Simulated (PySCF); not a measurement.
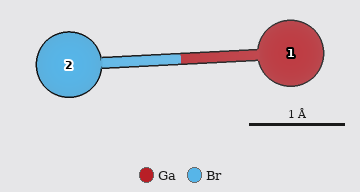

**Figure 1.** The structure as given in the input (ball-and-stick view, seen at a tilt; atoms are numbered from 1 in the order of the input). Sticks mark near contacts.

# GaBr (charge +1): geometry relaxation

GaBr, charge +1, multiplicity 2, computed with HF/6-31G*, UHF (PySCF 2.14.0).

The atoms were displaced at random from an optimised geometry. The geometry is that of the parent species in another charge or spin state. Figures and captions count atoms from 1; the log counts them from 0 in places.

Input (run.py)
```python
from pyscf import gto, scf, symm
from pyscf.hessian import thermo
from pyscf.geomopt.geometric_solver import kernel as optimise

mol = gto.Mole()
mol.atom = 'Ga -0.000957 -0.012054 0.003876; Br -0.000734 0.009386 2.398912'
mol.verbose = 3
mol.charge = 1
mol.max_memory = 1860
mol.basis = '6-31g*'
mol.spin = 1
mol.build()

mf = scf.UHF(mol)
mf.conv_tol = 1e-10
mf = mf.newton()
converged, mol_eq = optimise(mf, maxsteps=80)
print('converged:', converged)
print(mol_eq.tostring())

mf.reset(mol_eq)
mol = mol_eq
mf.kernel()
e_tot = mf.e_tot
print('E = %.10f Eh' % e_tot)
hess = mf.Hessian().kernel()
modes = thermo.harmonic_analysis(mol, hess)
thermo.dump_normal_mode(mol, modes)
symm.geom.TOLERANCE = 1e-3  # for the symmetry number
th = thermo.thermo(mf, modes['freq_au'], 298.15, 101325)
thermo.dump_thermo(mol, th)
```

Hardware: 1 thread of Arm Neoverse V2, 24 GiB of memory available, shared host.

Launch command:
```bash
OMP_NUM_THREADS=1 python run.py
```

The program's output
```
#|     Arguments passed to driver run_optimizer():      |#
customengine              <pyscf.geomopt.geometric_solver.PySCFEngine object>
maxiter                   80
----------------------------------------------------------
Custom engine selected.
Bonds will be generated from interatomic distances less than 1.20 times sum of covalent radii
6 internal coordinates being used (instead of 6 Cartesians)
Internal coordinate system (atoms numbered from 1):
Distance 1-2
Translation-X 1-2
Translation-Y 1-2
Translation-Z 1-2
Rotation-A 1-2
Rotation-B 1-2
Rotation-C 1-2
<class 'geometric.internal.Distance'> : 1
<class 'geometric.internal.TranslationX'> : 1
<class 'geometric.internal.TranslationY'> : 1
<class 'geometric.internal.TranslationZ'> : 1
<class 'geometric.internal.RotationA'> : 1
<class 'geometric.internal.RotationB'> : 1
<class 'geometric.internal.RotationC'> : 1
> ===== Optimization Info: ====
> Job type: Energy minimization
> Maximum number of optimization cycles: 80
> Initial / maximum trust radius (Angstrom): 0.100 / 0.300
> Convergence Criteria:
> Will converge when all 5 criteria are reached:
>  |Delta-E| < 1.00e-06
>  RMS-Grad  < 3.00e-04
>  Max-Grad  < 4.50e-04
>  RMS-Disp  < 1.20e-03
>  Max-Disp  < 1.80e-03
> === End Optimization Info ===

Geometry optimization cycle 1
Cartesian coordinates (Angstrom)
 Atom        New coordinates             dX        dY        dZ
  Ga  -0.000957  -0.012054   0.003876    0.000000  0.000000  0.000000
  Br  -0.000734   0.009386   2.398912    0.000000  0.000000  0.000000

WARN: Mole.unit (angstrom) is changed to Bohr

WARN: HOMO -0.274113346366056 >= LUMO -0.274113346366056

converged SCF energy = -4494.82515836997  <S^2> = 0.79559513  2S+1 = 2.0450869
--------------- SecondOrderUHF_Scanner gradients ---------------
         x                y                z
0 Ga    -0.0000016065    -0.0001544525    -0.0172536959
1 Br     0.0000016065     0.0001544525     0.0172536959
----------------------------------------------
cycle 1: E = -4494.82515837  dE = -4494.83  norm(grad) = 0.0244014
Step    0 : Gradient = 1.725e-02/1.725e-02 (rms/max) Energy = -4494.8251583700
Hessian Eigenvalues: 5.00000e-02 5.00000e-02 5.00000e-02 ... 5.00000e-02 5.00000e-02 1.16742e-01

Geometry optimization cycle 2
Cartesian coordinates (Angstrom)
 Atom        New coordinates             dX        dY        dZ
  Ga  -0.000953  -0.011704   0.042980    0.000004  0.000350  0.039104
  Br  -0.000738   0.009036   2.359808   -0.000004 -0.000350 -0.039104
converged SCF energy = -4494.82738888602  <S^2> = 0.78115745  2S+1 = 2.0309185
--------------- SecondOrderUHF_Scanner gradients ---------------
         x                y                z
0 Ga    -0.0000010881    -0.0001046097    -0.0116858240
1 Br     0.0000010881     0.0001046097     0.0116858240
----------------------------------------------
cycle 2: E = -4494.82738889  dE = -0.00223052  norm(grad) = 0.0165269
Step    1 : Displace = 3.911e-02/3.911e-02 (rms/max) Trust = 1.000e-01 (=) Grad = 1.169e-02/1.169e-02 (rms/max) E (change) = -4494.8273888860 (-2.231e-03) Quality = 1.749
Hessian Eigenvalues: 3.76734e-02 5.00000e-02 5.00000e-02 ... 5.00000e-02 5.00000e-02 5.00000e-02

Geometry optimization cycle 3
Cartesian coordinates (Angstrom)
 Atom        New coordinates             dX        dY        dZ
  Ga  -0.000946  -0.010969   0.125053    0.000008  0.000735  0.082072
  Br  -0.000745   0.008301   2.277735   -0.000008 -0.000735 -0.082072
converged SCF energy = -4494.8257368538  <S^2> = 0.76283745  2S+1 = 2.0127965
--------------- SecondOrderUHF_Scanner gradients ---------------
         x                y                z
0 Ga     0.0000027991     0.0002691127     0.0300622482
1 Br    -0.0000027991    -0.0002691127    -0.0300622482
----------------------------------------------
cycle 3: E = -4494.82573685  dE = 0.00165203  norm(grad) = 0.0425161
Step    2 : Displace = 8.208e-02/8.208e-02 (rms/max) Trust = 1.414e-01 (+) Grad = 3.006e-02/3.006e-02 (rms/max) E (change) = -4494.8257368538 (+1.652e-03) Quality = -0.911
Hessian Eigenvalues: 5.00000e-02 5.00000e-02 5.00000e-02 ... 5.00000e-02 5.00000e-02 1.34590e-01

Geometry optimization cycle 4
Cartesian coordinates (Angstrom)
 Atom        New coordinates             dX        dY        dZ
  Ga  -0.000950  -0.011337   0.084017   -0.000004 -0.000367 -0.041036
  Br  -0.000741   0.008669   2.318771    0.000004  0.000367  0.041036
converged SCF energy = -4494.82816827515  <S^2> = 0.76981982  2S+1 = 2.0197226
--------------- SecondOrderUHF_Scanner gradients ---------------
         x                y                z
0 Ga     0.0000003163     0.0000304111     0.0033971918
1 Br    -0.0000003163    -0.0000304111    -0.0033971918
----------------------------------------------
cycle 4: E = -4494.82816828  dE = -0.00243142  norm(grad) = 0.00480455
Step    3 : Displace = 4.104e-02/4.104e-02 (rms/max) Trust = 4.104e-02 (-) Grad = 3.397e-03/3.397e-03 (rms/max) E (change) = -4494.8281682752 (-2.431e-03) Quality = 0.799
Hessian Eigenvalues: 5.00000e-02 5.00000e-02 5.00000e-02 ... 5.00000e-02 5.00000e-02 1.71928e-01

Geometry optimization cycle 5
Cartesian coordinates (Angstrom)
 Atom        New coordinates             dX        dY        dZ
  Ga  -0.000950  -0.011383   0.078788   -0.000000 -0.000047 -0.005228
  Br  -0.000741   0.008715   2.324000    0.000000  0.000047  0.005228
converged SCF energy = -4494.82821017811  <S^2> = 0.77100362  2S+1 = 2.0208945
--------------- SecondOrderUHF_Scanner gradients ---------------
         x                y                z
0 Ga     0.0000000814     0.0000078295     0.0008746204
1 Br    -0.0000000814    -0.0000078295    -0.0008746204
----------------------------------------------
cycle 5: E = -4494.82821018  dE = -4.1903e-05  norm(grad) = 0.00123695
Step    4 : Displace = 5.228e-03/5.228e-03 (rms/max) Trust = 5.804e-02 (+) Grad = 8.747e-04/8.747e-04 (rms/max) E (change) = -4494.8282101781 (-4.190e-05) Quality = 1.248
Hessian Eigenvalues: 5.00000e-02 5.00000e-02 5.00000e-02 ... 5.00000e-02 5.00000e-02 1.27665e-01

Geometry optimization cycle 6
Cartesian coordinates (Angstrom)
 Atom        New coordinates             dX        dY        dZ
  Ga  -0.000950  -0.011400   0.076976   -0.000000 -0.000016 -0.001813
  Br  -0.000741   0.008732   2.325812    0.000000  0.000016  0.001813
converged SCF energy = -4494.82821330903  <S^2> = 0.77143138  2S+1 = 2.0213178
--------------- SecondOrderUHF_Scanner gradients ---------------
         x                y                z
0 Ga     0.0000000040     0.0000003854     0.0000430574
1 Br    -0.0000000040    -0.0000003854    -0.0000430574
----------------------------------------------
cycle 6: E = -4494.82821331  dE = -3.13092e-06  norm(grad) = 6.08948e-05
Step    5 : Displace = 1.813e-03/1.813e-03 (rms/max) Trust = 8.208e-02 (+) Grad = 4.306e-05/4.306e-05 (rms/max) E (change) = -4494.8282133090 (-3.131e-06) Quality = 1.045
Hessian Eigenvalues: 5.00000e-02 5.00000e-02 5.00000e-02 ... 5.00000e-02 5.00000e-02 1.21380e-01

Geometry optimization cycle 7
Cartesian coordinates (Angstrom)
 Atom        New coordinates             dX        dY        dZ
  Ga  -0.000950  -0.011400   0.076882   -0.000000 -0.000001 -0.000094
  Br  -0.000741   0.008732   2.325906    0.000000  0.000001  0.000094
converged SCF energy = -4494.82821331675  <S^2> = 0.77145313  2S+1 = 2.0213393
--------------- SecondOrderUHF_Scanner gradients ---------------
         x                y                z
0 Ga     0.0000000000     0.0000000042     0.0000004668
1 Br    -0.0000000000    -0.0000000042    -0.0000004668
----------------------------------------------
cycle 7: E = -4494.82821332  dE = -7.72343e-09  norm(grad) = 6.60221e-07
```

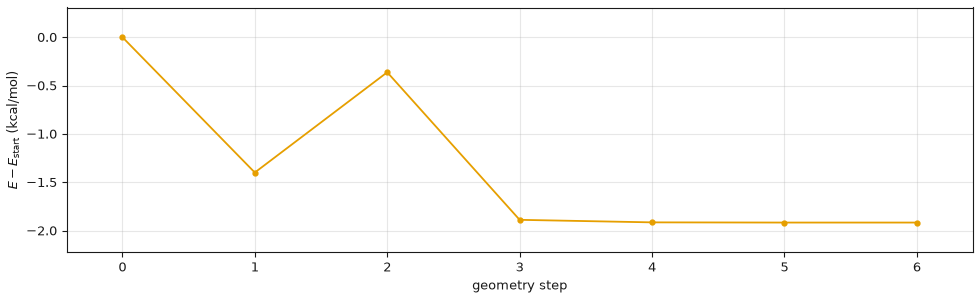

**Figure 2.** Progress of the relaxation, step by step (steps are counted from 0).

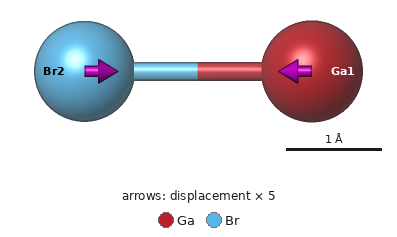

**Figure 3.** The starting structure with the displacements as pink arrows, magnified 5 times (ball-and-stick view, seen on its broad side). The two geometries are laid on each other by the best rigid fit. After 6 geometry steps the energy has fallen by 1.92 kcal/mol. The largest force component goes from 0.89 to under 0.0001 eV/Å. The largest moves after the best rigid fit, 0.073 Å, are those of Ga1 and Br2. By element the largest moves are Ga 0.073 Å, Br 0.073 Å. Among the contacts that change: Ga1–Br2 2.395 → 2.249 Å. (Atoms are counted from 1 in the order of the input.)

```
Step    6 : Displace = 9.386e-05/9.386e-05 (rms/max) Trust = 1.161e-01 (+) Grad = 4.668e-07/4.668e-07 (rms/max) E (change) = -4494.8282133168 (-7.723e-09) Quality = 1.011
Hessian Eigenvalues: 5.00000e-02 5.00000e-02 5.00000e-02 ... 5.00000e-02 5.00000e-02 1.21380e-01
Converged! =D

converged: True
Ga         -0.00095020       -0.01140046        0.07688188
Br         -0.00074080        0.00873246        2.32590612

WARN: HOMO -0.256572824620758 >= LUMO -0.256572824620758

converged SCF energy = -4494.82821331675  <S^2> = 0.77145321  2S+1 = 2.0213394
E = -4494.8282133167 Eh
Mode                                 0
Irrep
Freq [cm^-1]                      291.3684
Reduced mass [au]                  74.1240
Force const [Dyne/A]                3.7076
Char temp [K]                     419.2142
Normal mode                   x     y     z
       0  Ga                 0.00  0.00  0.09
       1  Br                -0.00 -0.00 -0.08
temperature 298.1500 [K]
pressure 101325.00 [Pa]
Rotational constants [GHz] inf 2.68324 2.68324
Symmetry number 1
Zero-point energy (ZPE) 0.00066 [Eh]   1742.770 [J/mol]
                           tot       elec      trans        rot        vib
Entropy [J/mol/K]       255.832      5.763    171.206     72.729      6.134
Cv [J/mol/K]             27.856      0.000     12.472      8.314      7.070
Cp [J/mol/K]             36.171      0.000     20.786      8.314      7.070
Internal energy [J/mol]                      3718.434   2478.956   2874.507
Internal energy [Eh]   -4494.82476  -4494.82821
Enthalpy [J/mol]                             6197.391   2478.956   2874.507
Enthalpy [Eh]          -4494.82381
Gibbs free energy [J/mol]                  -44847.636 -19205.176   1045.731
Gibbs free energy [Eh] -4494.85287
```

Trajectory as extended XYZ (Å, eV, eV/Å), 7 frames, from step=0 to step=6
```
2
Properties=species:S:1:pos:R:3:forces:R:3 step=0 energy=-122310.42349
Ga   -0.0010   -0.0121    0.0039    0.0001   0.0079   0.8872
Br   -0.0007    0.0094    2.3989   -0.0001  -0.0079  -0.8872
2
Properties=species:S:1:pos:R:3:forces:R:3 step=1 energy=-122310.48419
Ga   -0.0010   -0.0117    0.0430    0.0001   0.0054   0.6009
Br   -0.0007    0.0090    2.3598   -0.0001  -0.0054  -0.6009
2
Properties=species:S:1:pos:R:3:forces:R:3 step=2 energy=-122310.43923
Ga   -0.0009   -0.0110    0.1251   -0.0001  -0.0138  -1.5459
Br   -0.0007    0.0083    2.2777    0.0001   0.0138   1.5459
2
Properties=species:S:1:pos:R:3:forces:R:3 step=3 energy=-122310.50540
Ga   -0.0009   -0.0113    0.0840    0.0000  -0.0016  -0.1747
Br   -0.0007    0.0087    2.3188    0.0000   0.0016   0.1747
2
Properties=species:S:1:pos:R:3:forces:R:3 step=4 energy=-122310.50654
Ga   -0.0009   -0.0114    0.0788    0.0000  -0.0004  -0.0450
Br   -0.0007    0.0087    2.3240    0.0000   0.0004   0.0450
2
Properties=species:S:1:pos:R:3:forces:R:3 step=5 energy=-122310.50662
Ga   -0.0009   -0.0114    0.0770    0.0000   0.0000  -0.0022
Br   -0.0007    0.0087    2.3258    0.0000   0.0000   0.0022
2
Properties=species:S:1:pos:R:3:forces:R:3 step=6 energy=-122310.50662
Ga   -0.0009   -0.0114    0.0769    0.0000   0.0000   0.0000
Br   -0.0007    0.0087    2.3259    0.0000   0.0000   0.0000
```

Summary

```csv
quantity,value
outcome,converged
total energy,−4494.828213 hartree
basis functions,64
⟨S²⟩,0.771
zero-point energy,0.000664 hartree
"wavenumbers, lowest and highest",291 cm⁻¹
wall time,91 s
peak memory,0.16 GiB
```

Further notes kept with the run: dipole of an ion depends on the origin.
